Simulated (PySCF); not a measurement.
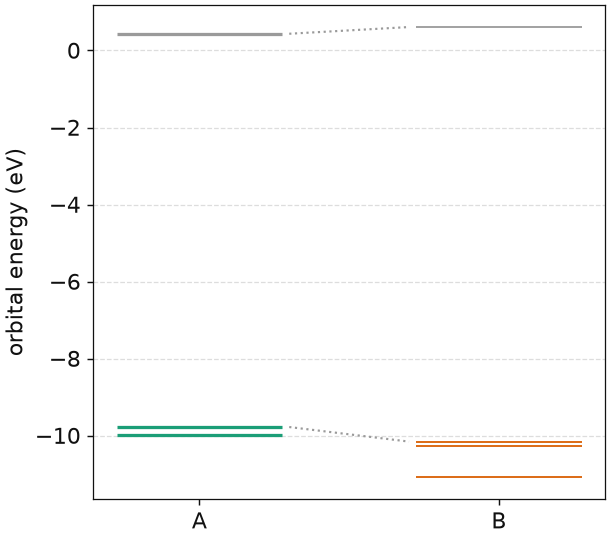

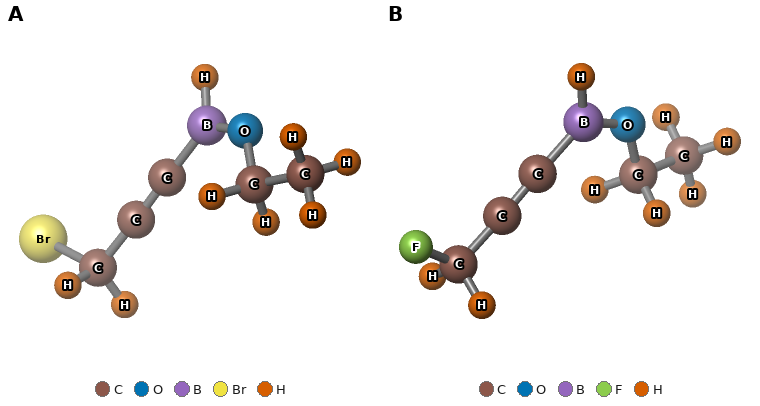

Related molecules: A is C₅H₈BBrO, SMILES CCOBC#CCBr; B is C₅H₈BFO, SMILES CCOBC#CCF. Frontier orbital energies, ωB97X-D/def2-SVPD in PySCF 2.14.0, at a GFN2-xTB geometry (no frequency check); drawn are at most three filled levels and, in grey, the LUMO with any level within 0.03 eV of it; dotted lines join the HOMOs and the LUMOs.

### What does the change do to the frontier levels?

From A to B the HOMO falls by 0.38 eV and the LUMO rises by 0.17 eV, so the separation goes from 10.21 to 10.76 eV.

Limits of at least one run: empty levels above zero depend strongly on the basis; one conformer of a flexible molecule; spin-orbit coupling is left out, and with Br it can shift these levels and split any degenerate set; the tight-binding geometry is rougher than a DFT one and adds to the error.

Cost: of two timed runs behind this (TDDFT wB97X-D/def2-SVPD; inputs of 16 atoms), the shorter needed 88 s of wall time and the longer 94 s, on one thread of Arm Neoverse N1 or Arm Neoverse V2. The hosts were shared, so the times are rough.
